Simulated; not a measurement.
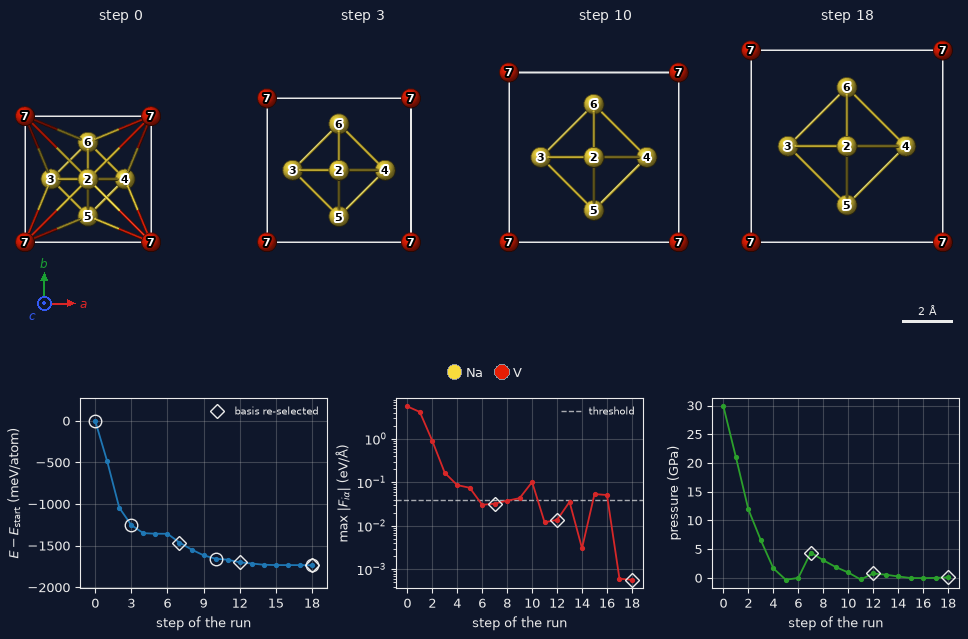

Frames of a relaxation of a crystal of Na$_{6}$V (a generated structure, set up in Pm-3m) (coarse preliminary run), marked on the history of the run. A ball-and-stick model of the cell of the calculation, seen along the c axis.

Level of theory: DFT PBE, scalar-relativistic, plane waves, PAW.

Input
```yaml
crystal:
  lattice:
    - [5.10769879, 0.0, 0.0]
    - [0.0, 5.10769879, 0.0]
    - [0.0, 0.0, 5.10769879]
  atoms:
    - { symbol: Na, position: [0.5, 0.5, 0.207] }
    - { symbol: Na, position: [0.5, 0.5, 0.793] }
    - { symbol: Na, position: [0.207, 0.5, 0.5] }
    - { symbol: Na, position: [0.793, 0.5, 0.5] }
    - { symbol: Na, position: [0.5, 0.207, 0.5] }
    - { symbol: Na, position: [0.5, 0.793, 0.5] }
    - { symbol: V, position: [0.0, 0.0, 0.0], spin: 2.0 }
basis:
  ecutwfc: 420
kpoints:
  mp_grid: { grid: [4, 4, 4] }
hamiltonian:
  xc: pbe
scf:
  occupations: { method: gaussian, width: 0.1 }
  lower_state_search: "off"
output:
  forces: true
  stress: true
  eigenvalues: true
  populations: true
magnetization:
  spin_polarized: true
relax:
  adjacent_minimum: "off"
  f_tol: 0.04
  max_steps: 70
  cell: { stress_tol: 0.4 }
```

Launched with:
```bash
dft run input.yaml --threads 1 --pin off --max-ram 2560MiB --backend cpu --events-out ev --progress --plain --runs-dir out
```

What happens along the run?

Answer. The energy falls by 1735 meV per atom in 15 accepted moves (18 points after the start). Largest force component: 5.6 eV/Å at the start, 0.00057 eV/Å at the end. The pressure goes from 29.84 to 0.10 GPa. The SCF was repeated 3 times at an unchanged geometry on a basis and grid sized afresh for the cell, which shifted the energy by 105 meV per atom at most. The largest moves relative to the cell, 0.10 Å, are those of Na1, Na2, Na3, Na4, Na5 and Na6. Na1 goes along −c. V stays in place. The drawn cell changes as follows: a = b = c 5.108 → 7.774 Å (+52.2 %); the volume changes by +252.6 %. Among the contacts that change: Na1–V7 3.763 → 5.699 Å, Na1–Na2 2.993 → 4.763 Å, Na1–Na3 2.116 → 3.368 Å, Na1–Na2 (another image) 2.115 → 3.010 Å. Near contacts open, among them: Na1–V7 (3.76 → 5.70 Å), Na2–V7 (3.76 → 5.70 Å), Na3–V7 (3.76 → 5.70 Å), Na4–V7 (3.76 → 5.70 Å). The space group stays Pm-3m (No. 221). Energy changes below include the shifts from bases selected anew. From step 0 to 3: Na atoms move most (0.17 Å), volume +48.8 %, energy −1252 meV per atom. From step 3 to 10: Na atoms move most (0.07 Å), volume +64.1 %, energy −404 meV per atom. From step 10 to 18: Na atoms move most (0.04 Å), volume +44.4 %, energy −79.1 meV per atom.

| step | E − E(0), meV/atom | largest force component, eV/Å | pressure, GPa | volume, Å³/atom | note |
| --- | --- | --- | --- | --- | --- |
| 0 | 0.00 | 5.5761 | 29.84 | 19.036 |  |
| 1 | -487.97 | 4.1622 | 21.01 | 21.623 |  |
| 2 | -1043.66 | 0.9017 | 11.91 | 24.846 |  |
| 3 | -1251.92 | 0.1654 | 6.55 | 28.322 |  |
| 4 | -1348.56 | 0.0865 | 1.67 | 32.105 |  |
| 5 | -1355.45 | 0.0750 | -0.33 | 33.670 |  |
| 6 | -1355.82 | 0.0304 | 0.00 | 33.430 |  |
| 7 | -1461.01 | 0.0324 | 4.42 | 33.430 | same geometry, new basis |
| 8 | -1545.48 | 0.0378 | 3.08 | 37.095 |  |
| 9 | -1614.35 | 0.0433 | 1.89 | 41.612 |  |
| 10 | -1656.15 | 0.1017 | 0.95 | 46.478 |  |
| 11 | -1667.34 | 0.0121 | -0.27 | 51.850 |  |
| 12 | -1698.85 | 0.0137 | 0.78 | 51.850 | same geometry, new basis |
| 13 | -1713.39 | 0.0356 | 0.56 | 55.464 |  |
| 14 | -1728.18 | 0.0031 | 0.26 | 61.496 |  |
| 15 | -1732.15 | 0.0538 | -0.01 | 67.785 |  |
| 16 | -1732.25 | 0.0511 | -0.03 | 67.453 |  |
| 17 | -1732.58 | 0.0006 | 0.00 | 67.113 |  |
| 18 | -1735.29 | 0.0006 | 0.10 | 67.113 | same geometry, new basis |

Run time: the PBE cell relaxation behind this (7 atoms in its input) took 3 min of wall time on one thread of Intel Xeon Platinum 8581C (Emerald Rapids), with a peak memory of 0.87 GiB. The host was shared, and the program was a development build.
